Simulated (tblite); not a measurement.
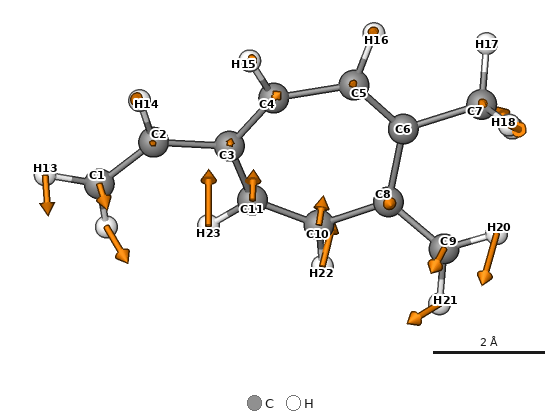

A relaxation of C₁₁H₁₂. The starting structure is drawn; orange arrows show the displacements, 3 times their true length. The two geometries are superimposed by the best rigid fit.

A ball-and-stick model, seen at a tilt.

These are results of tblite, GFN2-xTB geometry optimisation, gas phase, not measurements. 

Atoms of which element are displaced furthest, and by how much?

Answer. Hydrogen: up to 0.42 Å, against 0.25 Å for carbon.

What did the optimiser do to the structure, and how much energy did it gain?

Answer. The atom that moves furthest after the best rigid fit is an H atom (0.42 Å). Largest moves by element: H 0.42 Å, C 0.25 Å. Among the contacts that change: C–C 1.480 → 1.426 Å, C–C 1.325 → 1.360 Å, C–H 1.117 → 1.090 Å, C–C 1.435 → 1.457 Å. Bond angles that change, for instance: C–C–C 125.6° → 117.5°, C–C–C 116.4° → 122.3°, C–C–H 113.3° → 117.1°. After 95 geometry steps the energy has fallen by 8.15 kcal/mol.
